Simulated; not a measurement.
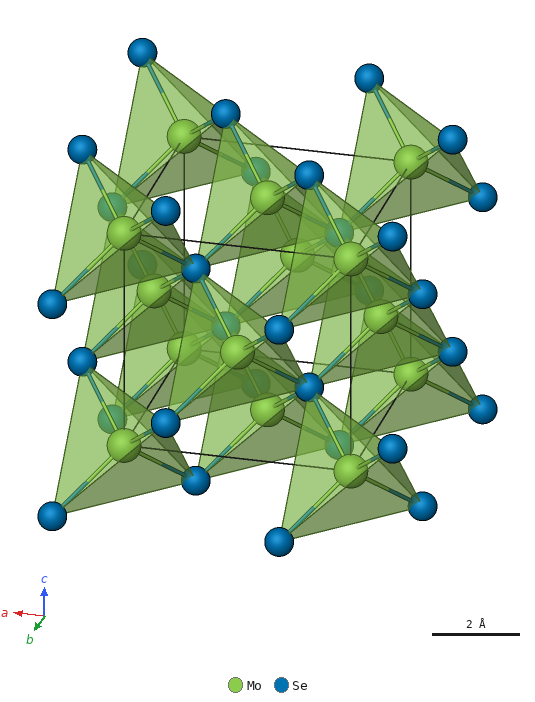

*The input geometry (polyhedral view of the cell 4 times as large as that of the calculation, set on its symmetry axes, seen at an oblique angle; polyhedra are completed across the faces of the cell). An atom can appear more than once, as a periodic image.*

## Run report: MoSe, geometry relaxation (part 1 of 3)

System: MoSe (2 atoms in the cell).
Method: DFT r2SCAN+U, scalar-relativistic, plane waves, PAW, Ueff = 4.38 eV on Mo d, spin-polarised.

The structure was built on a prototype by a generator; it need not be a known phase. Figures and captions count atoms from 1; the log counts them from 0 in places.

## The program's output
```
Mo: projections on atomic orbitals take those of the free atom [Ar 3d10] 4s2 4p6 4d5 5s1, of charge +0.00 (hamiltonian.pseudopotentials.projection_atoms); the dataset's partial waves leave at most 6.0e-6 of an orbital's norm unspanned inside its sphere
Se: projections on atomic orbitals take those of the free atom [Ar] 3d10 4s2 4p4, of charge +0.00 (hamiltonian.pseudopotentials.projection_atoms); the dataset's partial waves leave at most 2.3e-6 of an orbital's norm unspanned inside its sphere
Engine: dft, x86_64-unknown-linux-gnu
Pseudopotentials: kind: paw
Pseudopotential: Mo, paw, valence charge 14, recommended cutoff 500 eV (meta_gga), Mo.paw
Pseudopotential: Se, paw, valence charge 16, recommended cutoff 500 eV (meta_gga), Se.paw
Functional definition: r2SCAN
  parameter k0 = 0.174
  parameter k1 = 0.065
  parameter a1 = 4.9479
  exchange = r2scan_x(k0 = k0, k1 = k1, a1 = a1)
  correlation = r2scan_c
Crystal: 2 atoms, lattice volume = 39.750 Å³
Basis set: ecut = 500 eV, 965 PW (Γ), exchange–correlation on 120×120×120 points (64 copies of the dense FFT grid, shifted against one another)
Bands: 21, of which v1, the nominal top of the filled ones, is band 15 counted from 1 (14 counted from 0)
Symmetry: 24 space group operations
Space group: F-43m (ITA 216), of the structure as read, at distance tolerance 3.4e-5 Å
Magnetic group: BNS 216.74 (UNI 1576), of the structure as read, at distance tolerance 3.4e-5 Å
k-points: 16 of 216 (time reversal used)
Non-local potential: Mo, projectors of the file, l = 0: 3, l = 1: 2, l = 2: 2, l = 3: 1
Non-local potential: Se, projectors of the file, l = 0: 2, l = 1: 2, l = 2: 3, l = 3: 1
PAW form: soft (Blöchl's): semilocal exchange-correlation on the pseudo side does not see the compensation charge
PAW frozen core: Mo, regenerated for the run's functional (the file was generated under x = pbe(κ = 0.804, μ = 0.2195149727645171), c = pbe(β = 0.06672455060314922))
PAW frozen core: Se, regenerated for the run's functional (the file was generated under x = pbe(κ = 0.804, μ = 0.2195149727645171), c = pbe(β = 0.06672455060314922))
PAW one-centre angular grid: Mo, 590 points (default); XC on 160 Gauss nodes
PAW one-centre angular grid: Se, 590 points (default); XC on 160 Gauss nodes
Initial density: superposition of atomic densities (chi_scale 0.1, normalization cell)
Starting moments: Σ|m| = 2.52 μB on 2 of 2 sites
Initial wavefunctions: pseudopotential atomic-orbital guess
Functional: x = r2scan, c = r2scan; τ floored in thin density (d = 2e-4 eV/Å³)
SCF iter   1: F=—  HF=-10440.152549 eV  |F-HF|=—  |Δ(HF+E_count)|=         —  Δρ=3.57e-2 (↑1.94e-2 ↓3.57e-2)  dr2=1.27e0  dr2_τ=2.18e-2  dr2_m=8.40e-2  M=2.675 μB ∫|m|=2.832 μB  β_m=0.30  ethr=3.10e-3  ⟨swp⟩=5.6  Hψ=3052  notcnv=0
preconditioner: auto → none  [insulator: Δε(μ)=0.122 eV  Ē_g=11.509 eV  σ=0.100 eV  W_gap=0.57  n_scr=14 (ndim 8)  ℏωp=20.4 eV  f_vac=0.000  D(μ)=1.30/eV (n_scr^D=14)  ε∞_Penn≈4.1]
SCF iter   2: F=—  HF=-10440.043967 eV  |F-HF|=—  |Δ(HF+E_count)|=   1.09e-1  Δρ=2.11e-2 (↑1.78e-2 ↓2.11e-2)  dr2=1.23e-1  dr2_τ=1.20e-2  dr2_m=9.76e-2  M=2.789 μB ∫|m|=2.979 μB  β_m=0.30  ethr=3.10e-3  ⟨swp⟩=2.5  Hψ=1229  notcnv=0  defer=48  κ⁻¹=1.0e0(r=1)
preconditioner: auto → Kerker (q_TF=auto, 2.603 Å⁻¹)  [metal: Δε(μ)=0.078 eV  Ē_g=11.351 eV  σ=0.100 eV  W_gap=0.40  n_scr=14 (ndim 8)  ℏωp=20.4 eV  f_vac=0.000  D(μ)=1.15/eV (n_scr^D=8)]
spin=Collinear: Kerker preconditioning applied to the charge; magnetization (m = ρ↑ − ρ↓) channel mixes plain (no charge-response kernel on spin).
SCF iter   3: F=—  HF=-10440.176107 eV  |F-HF|=—  |Δ(HF+E_count)|=   1.32e-1  Δρ=1.68e-2 (↑1.68e-2 ↓1.59e-2)  dr2=6.85e-2  dr2_τ=1.83e-3  dr2_m=7.49e-2  M=2.874 μB ∫|m|=3.082 μB  β_m=1.00  ethr=4.11e-4  ⟨swp⟩=2.0  Hψ=849  notcnv=0  defer=48  κ⁻¹=4.1e-3(r=2)
SCF iter   4: F=—  HF=-10440.341353 eV  |F-HF|=—  |Δ(HF+E_count)|=   1.65e-1  Δρ=5.24e-3 (↑4.50e-3 ↓5.24e-3)  dr2=7.13e-3  dr2_τ=7.91e-4  dr2_m=7.34e-3  M=3.026 μB ∫|m|=3.276 μB  β_m=1.00  ethr=2.28e-4  ⟨swp⟩=2.1  Hψ=1260  notcnv=0  defer=49  κ⁻¹=1.5e-4(r=3)
SCF iter   5: F=—  HF=-10440.394552 eV  |F-HF|=—  |Δ(HF+E_count)|=   5.32e-2  Δρ=3.00e-3 (↑3.00e-3 ↓1.05e-3)  dr2=6.84e-3  dr2_τ=2.02e-4  dr2_m=9.45e-4  M=3.046 μB ∫|m|=3.332 μB  β_m=1.00  ethr=2.38e-5  ⟨swp⟩=2.4  Hψ=1304  notcnv=0  defer=48
Mixer restart at iter 5: flushing history
spin-set hold released at iteration 5 (site moments contracting): the magnetisation degrees of freedom join the quasi-Newton model from the next iteration; the mixer history was flushed
SCF iter   6: F=—  HF=-10440.420565 eV  |F-HF|=—  |Δ(HF+E_count)|=   2.60e-2  Δρ=1.94e-3 (↑1.94e-3 ↓8.93e-4)  dr2=4.95e-3  dr2_τ=3.37e-5  dr2_m=2.10e-4  M=3.070 μB ∫|m|=3.368 μB  β_m=1.00  ethr=2.28e-5  ⟨swp⟩=1.5  Hψ=760  notcnv=0  defer=47  κ⁻¹=1.0e0(r=1)
SCF iter   7: F=—  HF=-10440.453465 eV  |F-HF|=—  |Δ(HF+E_count)|=   3.29e-2  Δρ=8.55e-4 (↑7.32e-4 ↓8.55e-4)  dr2=1.21e-3  dr2_τ=1.01e-5  dr2_m=7.31e-5  M=3.134 μB ∫|m|=3.449 μB  β_m=1.00  ethr=1.65e-5  ⟨swp⟩=2.0  Hψ=1068  notcnv=0  defer=47  κ⁻¹=9.6e-3(r=2)
SCF iter   8: F=—  HF=-10440.454245 eV  |F-HF|=—  |Δ(HF+E_count)|=   7.80e-4  Δρ=5.27e-4 (↑5.27e-4 ↓4.82e-4)  dr2=6.53e-4  dr2_τ=2.90e-6  dr2_m=6.94e-6  M=3.139 μB ∫|m|=3.452 μB  β_m=1.00  ethr=4.02e-6  ⟨swp⟩=2.3  Hψ=968  notcnv=0  defer=47  κ⁻¹=3.3e-3(r=3)
SCF iter   9: F=—  HF=-10440.454584 eV  |F-HF|=—  |Δ(HF+E_count)|=   3.39e-4  Δρ=2.97e-4 (↑2.79e-4 ↓2.97e-4)  dr2=2.01e-4  dr2_τ=8.16e-7  dr2_m=4.11e-6  M=3.144 μB ∫|m|=3.459 μB  β_m=1.00  ethr=2.18e-6  ⟨swp⟩=2.1  Hψ=788  notcnv=0  defer=47  κ⁻¹=1.9e-3(r=4)
SCF iter  10: F=—  HF=-10440.454649 eV  |F-HF|=—  |Δ(HF+E_count)|=   6.54e-5  Δρ=1.31e-4 (↑1.31e-4 ↓1.28e-4)  dr2=2.95e-5  dr2_τ=1.72e-7  dr2_m=3.29e-7  M=3.149 μB ∫|m|=3.467 μB  β_m=1.00  ethr=6.70e-7  ⟨swp⟩=2.0  Hψ=789  notcnv=0  defer=47  κ⁻¹=1.3e-4(r=5)
SCF iter  11: F=—  HF=-10440.454651 eV  |F-HF|=—  |Δ(HF+E_count)|=   2.26e-6  Δρ=8.21e-5 (↑7.52e-5 ↓8.21e-5)  dr2=4.25e-6  dr2_τ=1.32e-7  dr2_m=7.56e-7  M=3.150 μB ∫|m|=3.470 μB  β_m=1.00  ethr=9.83e-8  ⟨swp⟩=2.0  Hψ=1092  notcnv=0  defer=47  κ⁻¹=5.5e-5(r=6)
SCF iter  12: F=—  HF=-10440.454661 eV  |F-HF|=—  |Δ(HF+E_count)|=   1.02e-5  Δρ=5.18e-5 (↑2.61e-5 ↓5.18e-5)  dr2=1.24e-6  dr2_τ=3.37e-8  dr2_m=2.44e-7  M=3.150 μB ∫|m|=3.469 μB  β_m=1.00  ethr=1.42e-8  ⟨swp⟩=3.1  Hψ=1137  notcnv=0  defer=47  κ⁻¹=2.1e-5(r=7)
SCF iter  13: F=—  HF=-10440.454663 eV  |F-HF|=—  |Δ(HF+E_count)|=   1.14e-6  Δρ=2.82e-5 (↑1.49e-5 ↓2.82e-5)  dr2=7.00e-7  dr2_τ=8.05e-9  dr2_m=4.34e-8  M=3.149 μB ∫|m|=3.468 μB  β_m=1.00  ethr=4.12e-9  ⟨swp⟩=2.0  Hψ=1057  notcnv=0  defer=47  κ⁻¹=4.9e-6(r=8)
SCF iter  14: F=—  HF=-10440.454664 eV  |F-HF|=—  |Δ(HF+E_count)|=   9.78e-7  Δρ=1.04e-5 (↑8.00e-6 ↓1.04e-5)  dr2=9.86e-8  dr2_τ=1.36e-9  dr2_m=8.38e-9  M=3.149 μB ∫|m|=3.467 μB  β_m=1.00  ethr=3.33e-10  ⟨swp⟩=7.0  Hψ=3174  notcnv=0  κ⁻¹=7.4e-7(r=8)
SCF iter  15: F=-10440.454664 eV  HF=-10440.454664 eV  |F-HF|=4.31e-8  |Δ(HF+E_count)|=   1.81e-7  Δρ=6.27e-6 (↑6.27e-6 ↓6.16e-6)  dr2=3.72e-8  dr2_τ=5.23e-10  dr2_m=3.75e-9  M=3.148 μB ∫|m|=3.467 μB  ethr=3.29e-10  ⟨swp⟩=4.6  Hψ=2188  notcnv=0
SCF 1 converged in 15 iterations: F = -10440.454664 eV  dr2 = 3.72e-8
  greatest PAW one-centre occupation: 1.002 electrons in one spin orbital (limit 2), on the Mo atom at site 0 (counted from 0), in its partial waves of l = 1
relax step   1: F+E_penalty+E_count = -10440.45466378 eV  Δ(F+E_penalty+E_count) = +0.000e0 eV  max|allowed force component| = 9.714e-17 eV/Å  Δτ_max = 0.0000 Å  P = +40.718 GPa  Ω = 39.750 Å³  (15 SCF iters, dr2 threshold 1.00e-7 eV, accepted)
Crystal: 2 atoms, lattice volume = 45.852 Å³
Basis set: ecut = 500 eV, 1211 PW (Γ), exchange–correlation on 120×120×120 points (64 copies of the dense FFT grid, shifted against one another)
Initial density: handed on by an earlier stage of this run
Starting moments: Σ|m| = 2.52 μB on 2 of 2 sites; this step starts from the density that it was given
Initial wavefunctions: those handed on with the density
iter 1 solved again at ethr=4.07e-5 eV; its pass at ethr=3.10e-3 eV (dr2=1.22e-2 eV) is discarded
SCF iter   1: F=—  HF=-10441.064904 eV  |F-HF|=—  |Δ(HF+E_count)|=         —  Δρ=1.33e-2 (↑1.33e-2 ↓1.20e-2)  dr2=1.26e-2  dr2_τ=1.01e-1  dr2_m=6.39e-2  M=3.629 μB ∫|m|=3.946 μB  β_m=1.00  ethr=4.07e-5  ⟨swp⟩=2.0  Hψ=4292  notcnv=0
preconditioner: auto → none  [insulator: Δε(μ)=0.128 eV  Ē_g=10.806 eV  σ=0.100 eV  W_gap=0.62  n_scr=14 (ndim 8)  ℏωp=19.0 eV  f_vac=0.037  D(μ)=1.65/eV (n_scr^D=14)  ε∞_Penn≈4.1]
SCF iter   2: F=—  HF=-10441.630741 eV  |F-HF|=—  |Δ(HF+E_count)|=   5.66e-1  Δρ=5.65e-3 (↑5.65e-3 ↓5.16e-3)  dr2=1.12e-2  dr2_τ=1.14e-3  dr2_m=9.67e-3  M=3.899 μB ∫|m|=4.178 μB  β_m=1.00  ethr=4.07e-5  ⟨swp⟩=2.2  Hψ=1354  notcnv=0  κ⁻¹=1.0e0(r=1)
preconditioner: auto → Kerker (q_TF=auto, 2.542 Å⁻¹)  [metal: Δε(μ)=0.051 eV  Ē_g=11.049 eV  σ=0.100 eV  W_gap=0.28  n_scr=14 (ndim 8)  ℏωp=19.0 eV  f_vac=0.033  D(μ)=1.70/eV (n_scr^D=14)]
spin=Collinear: Kerker preconditioning applied to the charge; magnetization (m = ρ↑ − ρ↓) channel mixes plain (no charge-response kernel on spin).
SCF iter   3: F=—  HF=-10441.712389 eV  |F-HF|=—  |Δ(HF+E_count)|=   8.16e-2  Δρ=3.27e-3 (↑3.22e-3 ↓3.27e-3)  dr2=1.22e-2  dr2_τ=2.68e-4  dr2_m=1.97e-3  M=4.000 μB ∫|m|=4.287 μB  β_m=1.00  ethr=3.74e-5  ⟨swp⟩=2.1  Hψ=1090  notcnv=0  defer=9  κ⁻¹=3.8e-2(r=2)
SCF iter   4: F=—  HF=-10441.791908 eV  |F-HF|=—  |Δ(HF+E_count)|=   7.95e-2  Δρ=2.79e-3 (↑2.63e-3 ↓2.79e-3)  dr2=4.94e-3  dr2_τ=2.68e-4  dr2_m=2.20e-3  M=4.000 μB ∫|m|=4.363 μB  β_m=1.00  ethr=3.74e-5  ⟨swp⟩=2.0  Hψ=1334  notcnv=0  defer=9  κ⁻¹=1.7e-2(r=3)
SCF iter   5: F=—  HF=-10441.797732 eV  |F-HF|=—  |Δ(HF+E_count)|=   5.82e-3  Δρ=3.13e-3 (↑3.13e-3 ↓2.91e-3)  dr2=4.11e-3  dr2_τ=4.55e-4  dr2_m=3.19e-3  M=4.000 μB ∫|m|=4.355 μB  β_m=1.00  ethr=1.65e-5  ⟨swp⟩=2.0  Hψ=1247  notcnv=0  defer=9  κ⁻¹=6.7e-3(r=4)
SCF iter   6: F=—  HF=-10441.807931 eV  |F-HF|=—  |Δ(HF+E_count)|=   1.02e-2  Δρ=1.61e-3 (↑1.61e-3 ↓1.53e-3)  dr2=2.52e-3  dr2_τ=1.00e-4  dr2_m=6.77e-4  M=4.000 μB ∫|m|=4.373 μB  β_m=1.00  ethr=1.37e-5  ⟨swp⟩=1.9  Hψ=892  notcnv=0  defer=9  κ⁻¹=3.2e-4(r=5)
SCF iter   7: F=—  HF=-10441.809124 eV  |F-HF|=—  |Δ(HF+E_count)|=   1.19e-3  Δρ=9.53e-4 (↑9.10e-4 ↓9.53e-4)  dr2=9.21e-4  dr2_τ=2.81e-5  dr2_m=2.52e-4  M=4.000 μB ∫|m|=4.374 μB  β_m=1.00  ethr=8.39e-6  ⟨swp⟩=1.5  Hψ=727  notcnv=0  defer=9  κ⁻¹=9.5e-5(r=6)
SCF iter   8: F=—  HF=-10441.810009 eV  |F-HF|=—  |Δ(HF+E_count)|=   8.85e-4  Δρ=2.62e-4 (↑2.62e-4 ↓2.15e-4)  dr2=6.54e-5  dr2_τ=1.21e-6  dr2_m=5.29e-6  M=4.000 μB ∫|m|=4.384 μB  β_m=1.00  ethr=3.07e-6  ⟨swp⟩=2.0  Hψ=1042  notcnv=0  defer=9  κ⁻¹=4.1e-5(r=7)
SCF iter   9: F=—  HF=-10441.810008 eV  |F-HF|=—  |Δ(HF+E_count)|=   7.97e-7  Δρ=2.51e-4 (↑2.51e-4 ↓2.15e-4)  dr2=4.15e-5  dr2_τ=1.40e-6  dr2_m=9.62e-6  M=4.000 μB ∫|m|=4.385 μB  β_m=1.00  ethr=2.18e-7  ⟨swp⟩=1.6  Hψ=734  notcnv=0  defer=9  κ⁻¹=2.4e-5(r=8)
SCF iter  10: F=—  HF=-10441.810055 eV  |F-HF|=—  |Δ(HF+E_count)|=   4.69e-5  Δρ=5.15e-5 (↑5.15e-5 ↓4.69e-5)  dr2=2.42e-6  dr2_τ=3.67e-8  dr2_m=3.04e-7  M=4.000 μB ∫|m|=4.384 μB  β_m=1.00  ethr=1.38e-7  ⟨swp⟩=2.5  Hψ=1047  notcnv=0  defer=9  κ⁻¹=7.7e-6(r=8)
SCF iter  11: F=—  HF=-10441.810056 eV  |F-HF|=—  |Δ(HF+E_count)|=   8.62e-7  Δρ=3.04e-5 (↑3.04e-5 ↓2.71e-5)  dr2=1.09e-6  dr2_τ=6.98e-9  dr2_m=1.80e-8  M=4.000 μB ∫|m|=4.384 μB  β_m=1.00  ethr=8.08e-9  ⟨swp⟩=2.0  Hψ=856  notcnv=0  defer=9  κ⁻¹=4.9e-6(r=8)
SCF iter  12: F=-10441.810056 eV  HF=-10441.810056 eV  |F-HF|=4.94e-8  |Δ(HF+E_count)|=   2.62e-7  Δρ=1.38e-5 (↑9.34e-6 ↓1.38e-5)  dr2=1.54e-7  dr2_τ=1.43e-9  dr2_m=1.23e-8  M=4.000 μB ∫|m|=4.384 μB  ethr=6.67e-10  ⟨swp⟩=3.9  Hψ=2941  notcnv=0
SCF 2 converged in 12 iterations: F = -10441.810056 eV  dr2 = 1.54e-7
relax step   2: F+E_penalty+E_count = -10441.81005582 eV  Δ(F+E_penalty+E_count) = -1.355e0 eV  max|allowed force component| = 9.021e-17 eV/Å  Δτ_max = 0.0000 Å  P = +25.851 GPa  Ω = 45.852 Å³  energy of the carried Pulay correction = -1.504e-3 eV  (12 SCF iters, dr2 threshold 2.00e-7 eV, accepted)
```

A run of the r2SCAN+U cell relaxation behind this (2 atoms in its input) took 38 s on one thread of Intel Xeon 6975P-C (Granite Rapids), with a peak memory of 0.68 GiB. Command: `dft run input.yaml --threads 1 --pin off --max-ram 2560MiB --backend cpu --events-out ev --progress --plain --runs-dir out`. The host was shared, so the time is rough. The program was a development build.
